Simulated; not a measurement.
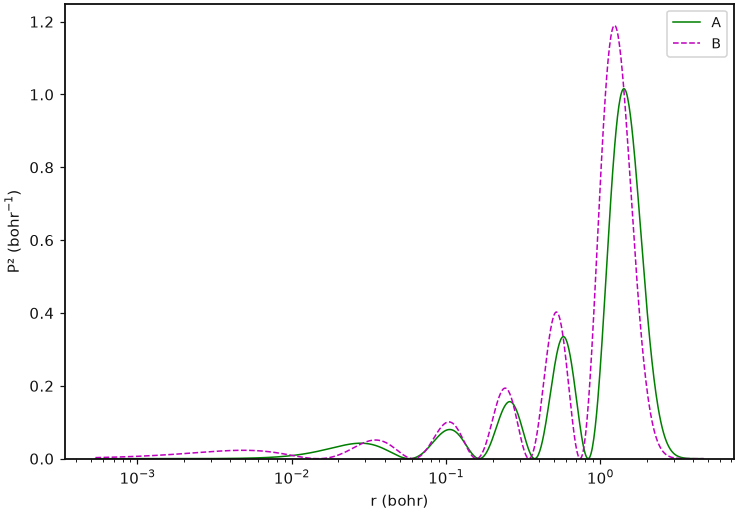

Pu⁸⁺ (Z = 94, 86 electrons) in the configuration [Xe] 4f14 5d10 5f1 6s1 6p6 (high spin). Level of theory: scalar-relativistic Kohn-Sham, LDA (Slater exchange, Perdew-Wang correlation), spin-polarised, spherical densities, finite nucleus. Computed with the in-house radial solver.

The plot shows the radial probability densities P² of 6s up and 6p up.

Question: Which curve belongs to which orbital?

Answer: A is 6p up; B is 6s up. 6s up: outer maximum at 1.23 bohr, ⟨r⟩ = 1.29 bohr, 5 nodes, eigenvalue −155.3 eV; 6p up: outer maximum at 1.42 bohr, ⟨r⟩ = 1.49 bohr, 4 nodes, eigenvalue −121.4 eV.

The run behind this took 0.24 s (wall time) on one thread (processor not recorded).
